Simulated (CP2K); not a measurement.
# NEXAFS of thiazole from linear-response TDDFT, part 2 of 2

Wanted: line positions and strengths at the S L₂,₃ and N K edges of thiazole.

CP2K 2026.2; core excitations of thiazole by linear-response TDDFT with core-valence separation.

So far. Step 2 (Relaxing the start structure): The optimisation converged. Bond lengths (Å): C1–C2 1.375, C1–N5 1.375, C2–S3 1.715, S3–C4 1.733, C4–N5 1.313, C–H 1.085 to 1.088. Step 4 (GW2X correction, S L₂,₃ edge): The lowest line over the strength cut lies at 167.33 eV, against 164.26 eV (PBEh(45%), aug-cc-pVDZ).

## 5. N K edge, PBEh(45%), aug-cc-pVDZ

Level of this step: core excitations by linear-response TDDFT with core-valence separation, all-electron GAPW, PBEh(45%) (CP2K).

One atom of each bonding pattern is excited: N5 (bonded to 2 C).

Contents of run.inp:

```
&GLOBAL
  PROJECT mol
  RUN_TYPE ENERGY
  PRINT_LEVEL LOW
  PREFERRED_DIAG_LIBRARY SCALAPACK
&END GLOBAL
&FORCE_EVAL
  &DFT
    BASIS_SET_FILE_NAME EMSL_BASIS_SETS
    POTENTIAL_FILE_NAME POTENTIAL
    AUTO_BASIS RI_XAS MEDIUM
    CHARGE 0
    &MGRID
      CUTOFF 300
      REL_CUTOFF 50
      NGRIDS 5
    &END MGRID
    &QS
      METHOD GAPW
    &END QS
    &POISSON
      PERIODIC NONE
      PSOLVER WAVELET
    &END POISSON
    &SCF
      SCF_GUESS ATOMIC
      EPS_SCF 1.0E-07
      MAX_SCF 60
    &END SCF
    &XC
      &XC_FUNCTIONAL
        &HYB_GGA_XC_PBEH
          _BETA 0.45
        &END HYB_GGA_XC_PBEH
      &END XC_FUNCTIONAL
      &HF
        FRACTION 0.45
        &MEMORY
          MAX_MEMORY 3000
        &END MEMORY
      &END HF
    &END XC
    &XAS_TDP
      &DONOR_STATES
        DEFINE_EXCITED BY_INDEX
        ATOM_LIST 5
        STATE_TYPES 1s
        N_SEARCH 9
        LOCALIZE
      &END DONOR_STATES
      TAMM_DANCOFF T
      N_EXCITED 30
      GRID N 150 200
      &KERNEL
        RI_REGION 3
        &XC_FUNCTIONAL
          &HYB_GGA_XC_PBEH
            _BETA 0.45
          &END HYB_GGA_XC_PBEH
        &END XC_FUNCTIONAL
        &EXACT_EXCHANGE
          FRACTION 0.45
        &END EXACT_EXCHANGE
      &END KERNEL
    &END XAS_TDP
    &LOCALIZE
    &END LOCALIZE
  &END DFT
  &SUBSYS
    &CELL
      ABC 13 13 13
      PERIODIC NONE
    &END CELL
    &TOPOLOGY
      &CENTER_COORDINATES
      &END CENTER_COORDINATES
    &END TOPOLOGY
    &COORD
      C    -0.638570   -0.744780    0.178838
      C    -0.998119    0.561822   -0.054303
      S     0.407309    1.510084   -0.314854
      C     1.380655    0.093971   -0.093610
      N     0.710609   -1.007384    0.157137
      H    -1.335712   -1.557421    0.374094
      H    -1.991463    0.997499   -0.085188
      H     2.465290    0.146209   -0.162115
    &END COORD
    &KIND C
      BASIS_SET aug-cc-pVDZ
      POTENTIAL ALL
    &END KIND
    &KIND S
      BASIS_SET aug-cc-pVDZ
      POTENTIAL ALL
    &END KIND
    &KIND N
      BASIS_SET aug-cc-pVDZ
      POTENTIAL ALL
    &END KIND
    &KIND H
      BASIS_SET aug-cc-pVDZ
      POTENTIAL ALL
    &END KIND
  &END SUBSYS
&END FORCE_EVAL
```

Run with:

```sh
OMP_NUM_THREADS=2 cp2k.psmp -i run.inp -o run.out
```

Numbers of over 12 decimals in the logs are rounded to 6 here.

The program printed:

```text
 [... SCF ...]
 Total energy:                                              -568.776363
 [...]
  # Start of calculations for donor state of type 1s for atom   5 of kind N
    The following localized MO(s) have been associated with the donor state(s)
    based on the overlap with the components of a minimal STO basis:
                                             Spin   MO index     overlap(sum)
                                                1          2          0.99314
    The next best overlap for spin 1 is 0.00000 for MO with index    1
    Mulliken population analysis retricted to the associated MO(s) yields:
                                                  Spin  MO index     charge
                                                     1         2      0.993
    Calculations done:
    First singlet XAS excitation energy (eV):                395.294257
  !===========================================================================!
  !     End of TDDFPT driven X-rays absorption spectroscopy calculations      !
  !===========================================================================!
 ENERGY| Total FORCE_EVAL ( QS ) energy [hartree]           -568.776363
```

The job ended after 62 s (2 threads of Arm Neoverse V1, shared host; peak memory 1.6 GiB).

146 basis functions. The leading line of an atom is its first one with 35 % of the strongest within 2.5 eV of its lowest line over the strength cut. The first lines with a strength over 0.0015, states within 0.01 eV together:

```tsv
atom	energy (eV)	states	strength, one atom
N5 (bonded to 2 C)	395.29	1	0.0493
	398.23	1	0.0063
	399.18	1	0.0081
	400.26	1	0.0033
	401.09	1	0.0018
	402.04	1	0.0058
	402.38	1	0.0017
```

On this uncorrected scale the thresholds (GW2X ionisation energy less its shift, from the run below) lie at N5 400.8 eV; lines above them are discretised continuum.

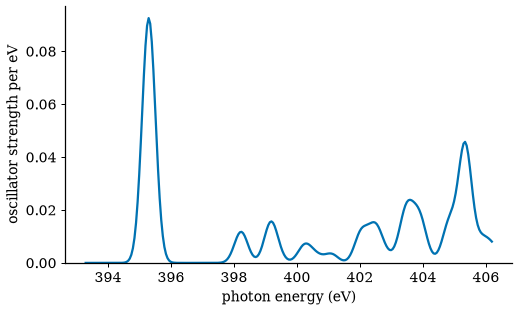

The N K spectrum of all atoms, Gaussian full width 0.5 eV.

## 6. GW2X correction, N K edge

Changed: GW2X switched on. The orbitals of the earlier run with this functional and basis are copied in, so most of the SCF is skipped.

run.inp: that of step 5 with these lines changed.

```diff
@@ -25,3 +25,3 @@
     &SCF
-      SCF_GUESS ATOMIC
+      SCF_GUESS RESTART
       EPS_SCF 1.0E-07
@@ -64,2 +64,4 @@
       &END KERNEL
+      &GW2X
+      &END GW2X
     &END XAS_TDP
```

The program printed:

```text
 [... SCF ...]
 Total energy:                                              -568.776363
 [...]
  # Start of calculations for donor state of type 1s for atom   5 of kind N
    The following localized MO(s) have been associated with the donor state(s)
    based on the overlap with the components of a minimal STO basis:
                                             Spin   MO index     overlap(sum)
                                                1          2          0.99314
[...]
4                        0.000067
      Final GW2X shift for this donor MO (eV):   4.733592
    Calculations done:
    First singlet XAS excitation energy (eV):                400.027850
    Ionization potentials for XPS (GW2X):                    405.578393
  !===========================================================================!
  !     End of TDDFPT driven X-rays absorption spectroscopy calculations      !
  !===========================================================================!
 ENERGY| Total FORCE_EVAL ( QS ) energy [hartree]           -567.317515
```

Elapsed: 21 s, on 2 threads; peak memory 1.5 GiB.

The closing ENERGY line (-567.318 Ha) differs from the SCF total energy (-568.776 Ha); it is printed after the GW2X step and isn't used here.

Against PBEh(45%) in aug-cc-pVDZ, the leading line moves by +4.74 eV, to 400.03 eV.

```tsv
atom	GW2X shift (eV)	core ionisation energy (eV)	leading line (eV)	term value (eV)
N5	4.73	405.58	400.03	5.55
```

## 7. Another functional, S L₂,₃ edge

Changed: functional from PBEh(45%) to PBE.

Contents of run.inp:

```
&GLOBAL
  PROJECT mol
  RUN_TYPE ENERGY
  PRINT_LEVEL LOW
  PREFERRED_DIAG_LIBRARY SCALAPACK
&END GLOBAL
&FORCE_EVAL
  &DFT
    BASIS_SET_FILE_NAME EMSL_BASIS_SETS
    POTENTIAL_FILE_NAME POTENTIAL
    AUTO_BASIS RI_XAS MEDIUM
    CHARGE 0
    &MGRID
      CUTOFF 300
      REL_CUTOFF 50
      NGRIDS 5
    &END MGRID
    &QS
      METHOD GAPW
    &END QS
    &POISSON
      PERIODIC NONE
      PSOLVER WAVELET
    &END POISSON
    &SCF
      SCF_GUESS ATOMIC
      EPS_SCF 1.0E-07
      MAX_SCF 60
    &END SCF
    &RELATIVISTIC
      METHOD ZORA
      ZORA_TYPE MP
      TRANSFORMATION ATOM
    &END RELATIVISTIC
    &XC
      &XC_FUNCTIONAL
        &PBE
        &END PBE
      &END XC_FUNCTIONAL
    &END XC
    &XAS_TDP
      &DONOR_STATES
        DEFINE_EXCITED BY_INDEX
        ATOM_LIST 3
        STATE_TYPES 2p
        N_SEARCH 9
        LOCALIZE
      &END DONOR_STATES
      TAMM_DANCOFF T
      N_EXCITED 16
      EXCITATIONS RCS_SINGLET
      EXCITATIONS RCS_TRIPLET
      SOC
      GRID S 150 200
      &KERNEL
        RI_REGION 3
        &XC_FUNCTIONAL
          &PBE
          &END PBE
        &END XC_FUNCTIONAL
      &END KERNEL
    &END XAS_TDP
    &LOCALIZE
    &END LOCALIZE
  &END DFT
  &SUBSYS
    &CELL
      ABC 13 13 13
      PERIODIC NONE
    &END CELL
    &TOPOLOGY
      &CENTER_COORDINATES
      &END CENTER_COORDINATES
    &END TOPOLOGY
    &COORD
      C    -0.638570   -0.744780    0.178838
      C    -0.998119    0.561822   -0.054303
      S     0.407309    1.510084   -0.314854
      C     1.380655    0.093971   -0.093610
      N     0.710609   -1.007384    0.157137
      H    -1.335712   -1.557421    0.374094
      H    -1.991463    0.997499   -0.085188
      H     2.465290    0.146209   -0.162115
    &END COORD
    &KIND C
      BASIS_SET aug-cc-pVDZ
      POTENTIAL ALL
    &END KIND
    &KIND S
      BASIS_SET aug-cc-pVDZ
      POTENTIAL ALL
    &END KIND
    &KIND N
      BASIS_SET aug-cc-pVDZ
      POTENTIAL ALL
    &END KIND
    &KIND H
      BASIS_SET aug-cc-pVDZ
      POTENTIAL ALL
    &END KIND
  &END SUBSYS
&END FORCE_EVAL
```

The program printed:

```text
 [... SCF ...]
 Total energy:                                              -570.339980
 [...]
  # Start of calculations for donor state of type 2p for atom   3 of kind S
    The following localized MO(s) have been associated with the donor state(s)
    based on the overlap with the components of a minimal STO basis:
                                             Spin   MO index     overlap(sum)
                                                1          7          1.29804
[...]
1         9      1.000
    Calculations done:
    First singlet XAS excitation energy (eV):                155.110782
    First triplet XAS excitation energy (eV):                154.908187
    First SOC XAS excitation energy (eV):                    154.579017
  !===========================================================================!
  !     End of TDDFPT driven X-rays absorption spectroscopy calculations      !
  !===========================================================================!
 ENERGY| Total FORCE_EVAL ( QS ) energy [hartree]           -570.339980
```

The job ended after 47 s (2 threads; peak memory 1.1 GiB; 73 s of CPU time).

The lowest line over the strength cut lies at 155.85 eV, against 164.26 eV (PBEh(45%), aug-cc-pVDZ).

## 8. Another functional, N K edge

Changed: functional from PBEh(45%) to PBE0.

run.inp: that of step 5 with these lines changed.

```diff
@@ -32,3 +32,2 @@
         &HYB_GGA_XC_PBEH
-          _BETA 0.45
         &END HYB_GGA_XC_PBEH
@@ -36,3 +35,3 @@
       &HF
-        FRACTION 0.45
+        FRACTION 0.25
         &MEMORY
@@ -57,3 +56,2 @@
           &HYB_GGA_XC_PBEH
-            _BETA 0.45
           &END HYB_GGA_XC_PBEH
@@ -61,3 +59,3 @@
         &EXACT_EXCHANGE
-          FRACTION 0.45
+          FRACTION 0.25
         &END EXACT_EXCHANGE
```

The program printed:

```text
 [... SCF ...]
 Total energy:                                              -568.741602
 [...]
  # Start of calculations for donor state of type 1s for atom   5 of kind N
    The following localized MO(s) have been associated with the donor state(s)
    based on the overlap with the components of a minimal STO basis:
                                             Spin   MO index     overlap(sum)
                                                1          2          0.99170
    The next best overlap for spin 1 is 0.00000 for MO with index    1
    Mulliken population analysis retricted to the associated MO(s) yields:
                                                  Spin  MO index     charge
                                                     1         2      0.991
    Calculations done:
    First singlet XAS excitation energy (eV):                388.665744
  !===========================================================================!
  !     End of TDDFPT driven X-rays absorption spectroscopy calculations      !
  !===========================================================================!
 ENERGY| Total FORCE_EVAL ( QS ) energy [hartree]           -568.741602
```

Wall time 59 s (2 threads); peak memory 1.6 GiB.

Against PBEh(45%) in aug-cc-pVDZ, the leading line moves by -6.62 eV, to 388.67 eV; the strength of N5's goes from 0.0493 to 0.0324. The next line of N5 over the strength cut lies 1.77 eV higher, against 2.94.

## 9. Another basis, S L₂,₃ edge

Changed: basis from aug-cc-pVDZ to pc-1.

Contents of run.inp:

```
&GLOBAL
  PROJECT mol
  RUN_TYPE ENERGY
  PRINT_LEVEL LOW
  PREFERRED_DIAG_LIBRARY SCALAPACK
&END GLOBAL
&FORCE_EVAL
  &DFT
    BASIS_SET_FILE_NAME EMSL_BASIS_SETS
    POTENTIAL_FILE_NAME POTENTIAL
    AUTO_BASIS RI_XAS MEDIUM
    CHARGE 0
    &MGRID
      CUTOFF 300
      REL_CUTOFF 50
      NGRIDS 5
    &END MGRID
    &QS
      METHOD GAPW
    &END QS
    &POISSON
      PERIODIC NONE
      PSOLVER WAVELET
    &END POISSON
    &SCF
      SCF_GUESS ATOMIC
      EPS_SCF 1.0E-07
      MAX_SCF 60
    &END SCF
    &RELATIVISTIC
      METHOD ZORA
      ZORA_TYPE MP
      TRANSFORMATION ATOM
    &END RELATIVISTIC
    &XC
      &XC_FUNCTIONAL
        &HYB_GGA_XC_PBEH
          _BETA 0.45
        &END HYB_GGA_XC_PBEH
      &END XC_FUNCTIONAL
      &HF
        FRACTION 0.45
        &MEMORY
          MAX_MEMORY 3000
        &END MEMORY
      &END HF
    &END XC
    &XAS_TDP
      &DONOR_STATES
        DEFINE_EXCITED BY_INDEX
        ATOM_LIST 3
        STATE_TYPES 2p
        N_SEARCH 9
        LOCALIZE
      &END DONOR_STATES
      TAMM_DANCOFF T
      N_EXCITED 16
      EXCITATIONS RCS_SINGLET
      EXCITATIONS RCS_TRIPLET
      SOC
      GRID S 150 200
      &KERNEL
        RI_REGION 3
        &XC_FUNCTIONAL
          &HYB_GGA_XC_PBEH
            _BETA 0.45
          &END HYB_GGA_XC_PBEH
        &END XC_FUNCTIONAL
        &EXACT_EXCHANGE
          FRACTION 0.45
        &END EXACT_EXCHANGE
      &END KERNEL
    &END XAS_TDP
    &LOCALIZE
    &END LOCALIZE
  &END DFT
  &SUBSYS
    &CELL
      ABC 13 13 13
      PERIODIC NONE
    &END CELL
    &TOPOLOGY
      &CENTER_COORDINATES
      &END CENTER_COORDINATES
    &END TOPOLOGY
    &COORD
      C    -0.638570   -0.744780    0.178838
      C    -0.998119    0.561822   -0.054303
      S     0.407309    1.510084   -0.314854
      C     1.380655    0.093971   -0.093610
      N     0.710609   -1.007384    0.157137
      H    -1.335712   -1.557421    0.374094
      H    -1.991463    0.997499   -0.085188
      H     2.465290    0.146209   -0.162115
    &END COORD
    &KIND C
      BASIS_SET pc-1
      POTENTIAL ALL
    &END KIND
    &KIND S
      BASIS_SET pc-1
      POTENTIAL ALL
    &END KIND
    &KIND N
      BASIS_SET pc-1
      POTENTIAL ALL
    &END KIND
    &KIND H
      BASIS_SET pc-1
      POTENTIAL ALL
    &END KIND
  &END SUBSYS
&END FORCE_EVAL
```

The program printed:

```text
 [... SCF ...]
 Total energy:                                              -570.359527
 [...]
  # Start of calculations for donor state of type 2p for atom   3 of kind S
    The following localized MO(s) have been associated with the donor state(s)
    based on the overlap with the components of a minimal STO basis:
                                             Spin   MO index     overlap(sum)
                                                1          7          1.32568
[...]
1         9      1.000
    Calculations done:
    First singlet XAS excitation energy (eV):                164.081409
    First triplet XAS excitation energy (eV):                163.759822
    First SOC XAS excitation energy (eV):                    163.453281
  !===========================================================================!
  !     End of TDDFPT driven X-rays absorption spectroscopy calculations      !
  !===========================================================================!
 ENERGY| Total FORCE_EVAL ( QS ) energy [hartree]           -570.359527
```

Run time: 45 s. Hardware: 2 threads; peak memory 1.2 GiB; 69 s of CPU time.

The lowest line over the strength cut lies at 163.70 eV, against 164.26 eV (PBEh(45%), aug-cc-pVDZ).

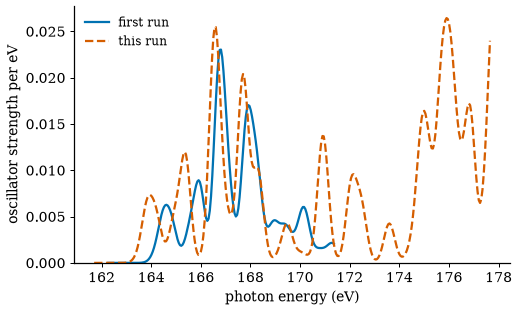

This run beside the first.

## 10. Another basis, N K edge

Changed: basis from aug-cc-pVDZ to pc-2.

run.inp: that of step 5 with these lines changed.

```diff
@@ -88,3 +88,3 @@
     &KIND C
-      BASIS_SET aug-cc-pVDZ
+      BASIS_SET pc-2
       POTENTIAL ALL
@@ -92,3 +92,3 @@
     &KIND S
-      BASIS_SET aug-cc-pVDZ
+      BASIS_SET pc-2
       POTENTIAL ALL
@@ -96,3 +96,3 @@
     &KIND N
-      BASIS_SET aug-cc-pVDZ
+      BASIS_SET pc-2
       POTENTIAL ALL
@@ -100,3 +100,3 @@
     &KIND H
-      BASIS_SET aug-cc-pVDZ
+      BASIS_SET pc-2
       POTENTIAL ALL
```

The program printed:

```text
 [... SCF ...]
 Total energy:                                              -568.830558
 [...]
  # Start of calculations for donor state of type 1s for atom   5 of kind N
    The following localized MO(s) have been associated with the donor state(s)
    based on the overlap with the components of a minimal STO basis:
                                             Spin   MO index     overlap(sum)
                                                1          2          0.99880
    The next best overlap for spin 1 is 0.00000 for MO with index    1
    Mulliken population analysis retricted to the associated MO(s) yields:
                                                  Spin  MO index     charge
                                                     1         2      0.999
    Calculations done:
    First singlet XAS excitation energy (eV):                394.820507
  !===========================================================================!
  !     End of TDDFPT driven X-rays absorption spectroscopy calculations      !
  !===========================================================================!
 ENERGY| Total FORCE_EVAL ( QS ) energy [hartree]           -568.830558
```

It took 74 s on 2 threads; peak memory 2.1 GiB.

Against PBEh(45%) in aug-cc-pVDZ, the leading line moves by -0.47 eV, to 394.82 eV; the strength of N5's goes from 0.0493 to 0.0521.

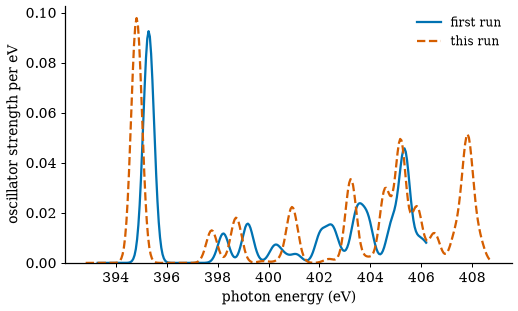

This run beside the first.

## 11. The S L₂,₃ edge level by level

```tsv
level	exact exchange (%)	S3 (eV)
PBE	0	154.8
PBEh(45%)	45	164.6
PBEh(45%) + GW2X	45	167.7
```

First maxima of the broadened partial spectra.

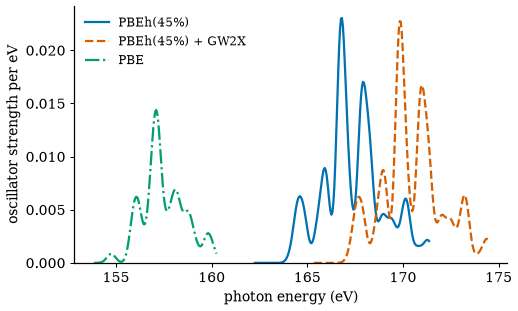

The spectrum at each level.

## 12. The N K edge level by level

```tsv
level	exact exchange (%)	N5 (eV)
PBE0	25	388.67
PBEh(45%)	45	395.29
PBEh(45%) + GW2X	45	400.03
```

Leading lines.

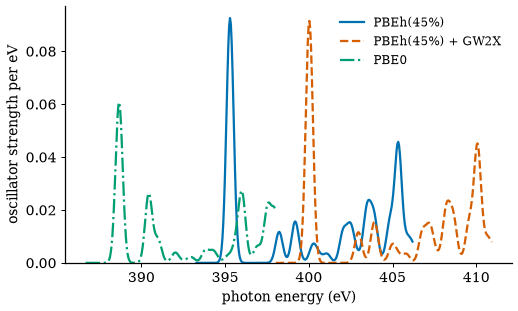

The spectrum at each level.

## 13. Summary of results

```json
{
 "N 1s ionisation energy, PBEh(45%) + GW2X": "N5 405.58 eV",
 "S L₂,₃ edge, leading lines, PBEh(45%) + GW2X": "S3 167.59 eV",
 "N K edge, leading lines, PBEh(45%) + GW2X": "N5 400.03 eV"
}
```

At the N K edge the leading line of N5 moves from 388.7 eV (PBE0) to 395.3 eV (PBEh(45%)); with GW2X it lies at 400.0 eV (PBEh(45%)). Lines are vertical, at one geometry, with no vibrational structure. GW2X ionisation energies and lines can be off by 1 to 2 eV either way, and a good line position may hide errors that cancel. Rydberg lines, and the discretised continuum above threshold, depend on the basis and the box.

[Banner, clock and machine lines of the logs are left out without a mark of their own.]

[Logs are printed without paths, hosts, clocks, repeated set-up lines and the standing remarks that a program may print on its own settings, such as how far it seeks lower states.]

[Hosts, paths, dates, database ids (printed as entryN), source tags and the programs' standing remarks are cut or masked in the printed files.]
